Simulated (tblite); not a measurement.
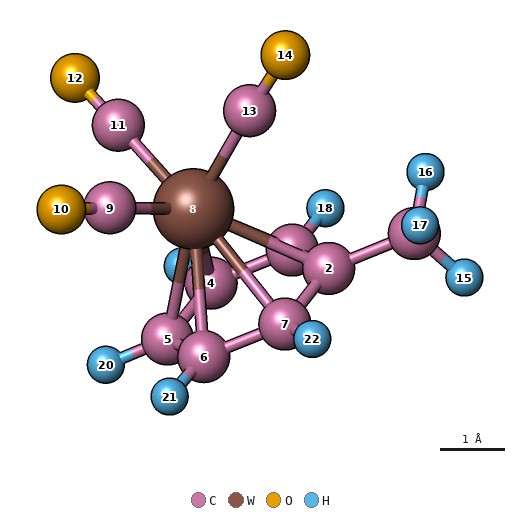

*The structure (ball-and-stick view, seen at a tilt; atoms are numbered from 1 in the order of the input). Sticks mark near contacts.*

Bond lengths as drawn: C–C 1.41 to 1.49 Å, C–H 1.08 to 1.09 Å, C–O 1.15 Å and C–W 1.98 to 2.36 Å.

# Dissociation calculation, with input and output: C$_{10}$H$_{8}$O$_{3}$W

C$_{10}$H$_{8}$O$_{3}$W, computed with GFN2-xTB, R-SCC (tblite 0.8.0).

The geometry comes from this level: PBE0-D4/def2-TZVP.

Log
```
whole molecule: E = -40.19446750 Eh
fragment a: C C C C C C C W C O C O C O H H H H H H H   fragment b: H
a(+0, 1) + b(+0, 1): E(a) = -39.600120, E(b) = -0.393483 Eh, snapping energy 527.369 kJ/mol
a(+1, 0) + b(-1, 0): E(a) = -39.151774, E(b) = -0.610747 Eh, snapping energy 1134.076 kJ/mol
```

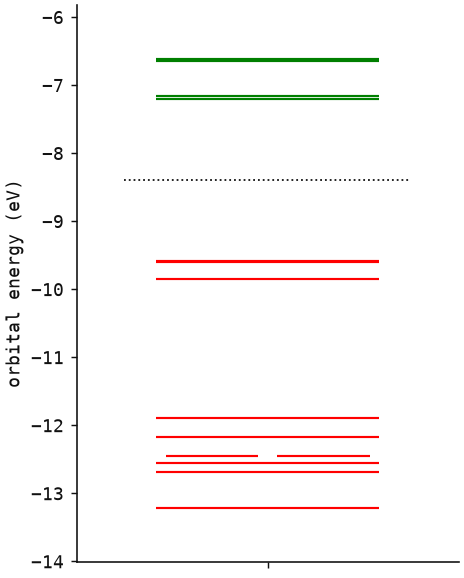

*Orbital energies near the frontier; the dotted line parts filled from empty levels, and levels within 0.02 eV of each other stand side by side.*

Highest filled −9.58 eV, lowest empty −7.21 eV, 2.37 eV apart.

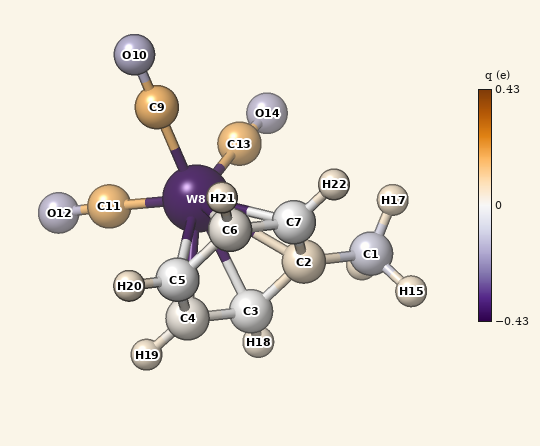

*Mulliken charges, as the colour of each atom (ball-and-stick view, seen at a tilt; atoms are numbered from 1 in the order of the input).*

By element: C −0.10 to +0.17, W −0.41, O −0.16 and H +0.05 to +0.06 e.

This output came from the following input.

Input (script.py)
```python
import json
import numpy as np
from tblite.interface import Calculator
from tblite.interface import symbols_to_numbers

symbols = list(map(str, np.loadtxt("start.xyz", skiprows=2, usecols=0, dtype=str, ndmin=1)))
numbers = np.array(symbols_to_numbers(symbols))
positions = np.loadtxt("start.xyz", skiprows=2, usecols=(1, 2, 3), ndmin=2) / 0.529177210903

def run(atoms, charge, uhf):
    calc = Calculator("GFN2-xTB", numbers[atoms], positions[atoms], charge=charge, uhf=uhf)
    calc.set("verbosity", 0)
    return calc.singlepoint()

res = run(list(range(len(numbers))), 0, 0)
a, b = [0, 1, 2, 3, 4, 5, 6, 7, 8, 9, 10, 11, 12, 13, 15, 16, 17, 18, 19, 20, 21], [14]  # atoms on either side of the bond
channels = [[0, 1, 0, 1], [1, 0, -1, 0]]  # charge and unpaired electrons of a, then of b
print(f"whole molecule: E = {res.get('energy'):.8f} Eh")
print("fragment a:", " ".join(symbols[i] for i in a), "  fragment b:", " ".join(symbols[i] for i in b))
de = []
for qa, na, qb, nb in channels:
    ea, eb = run(a, qa, na).get("energy"), run(b, qb, nb).get("energy")
    de.append(float(ea + eb - res.get("energy")))
    print(f"a({qa:+d}, {na}) + b({qb:+d}, {nb}): E(a) = {ea:.6f}, E(b) = {eb:.6f} Eh, snapping energy {de[-1] * 2625.4996:.3f} kJ/mol")
out = {k: np.asarray(res.get(k)).tolist() for k in ("energy", "gradient", "charges", "dipole", "orbital-energies", "orbital-occupations")}
out.update(symbols=symbols, positions=(positions * 0.529177210903).tolist(), snap=de)
json.dump(out, open("results.json", "w"))
```

File start.xyz
```
22

C     -1.595300    -0.376800     2.088400
C     -1.051200     0.269000     0.855700
C     -1.552600    -0.085400    -0.421900
C     -1.030600     0.527500    -1.583900
C     -0.069600     1.558100    -1.491900
C      0.433300     1.901000    -0.217600
C     -0.079500     1.296800     0.952800
W      0.782700    -0.382400    -0.454200
C      2.745400    -0.105400    -0.417500
O      3.877300     0.093300    -0.393300
C      1.101600    -1.648200    -1.946400
O      1.256800    -2.366000    -2.830700
C      1.070600    -1.908000     0.775700
O      1.194400    -2.776700     1.519100
H     -2.460200     0.185600     2.452700
H     -1.915800    -1.399400     1.887500
H     -0.848000    -0.401300     2.881800
H     -2.300900    -0.861600    -0.508300
H     -1.388000     0.214000    -2.556100
H      0.316500     2.032700    -2.382700
H      1.209100     2.650800    -0.132200
H      0.304000     1.582500     1.923000
```

Run as:
```bash
python script.py
```

Summary

| quantity | value |
| --- | --- |
| outcome | converged |
| total energy | −40.194467 hartree |
| basis functions | 69 |
| largest force | 1.058 eV/Å |
| HOMO | −9.58 eV |
| LUMO | −7.21 eV |
| dipole moment | 8.40 D |
| hardware | 1 thread of Intel Xeon @ 2.50GHz (Skylake/Cascade Lake), 189 GiB of memory available, shared host |
| wall time | 0.65 s |
| peak memory | 0.068 GiB |
